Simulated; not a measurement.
# AgF seen along its three axes

AgF, orthorhombic, space group Cmcm (No. 63), with a = 3.019 Å, b = 5.224 Å and c = 7.168 Å. Cell and atoms were relaxed with PBEsol.

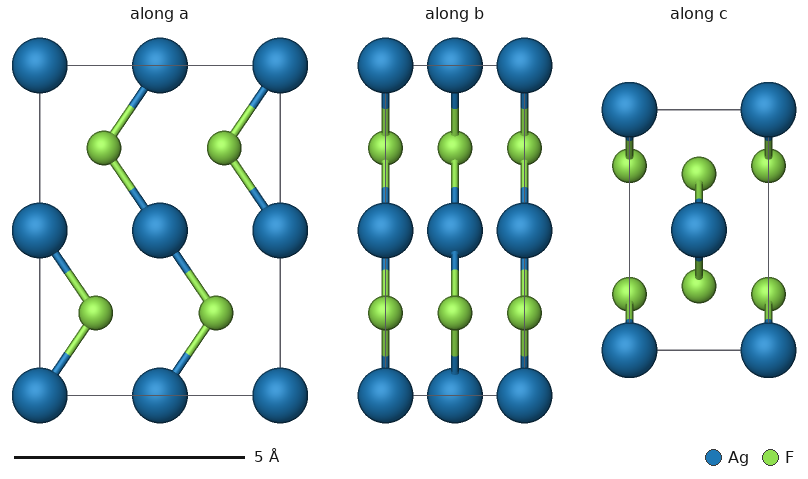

All three outlines are rectangles: b and c (5.22 by 7.17 Å) down a, a and c (3.02 by 7.17 Å) down b and a and b (3.02 by 5.22 Å) down c.

Atoms that lie behind one another merge in such a view: the 21 balls drawn show at 13 places down a, 15 places down b and 11 places down c.

The structure was constructed for the calculation and doesn't come from an experiment.

The run (cell relaxation, PBEsol, AgF, 4 atoms, k-mesh 15×15×6, cutoff 420 eV) took 42 s on 4 threads of Intel Xeon 6975P-C (Granite Rapids), shared host.
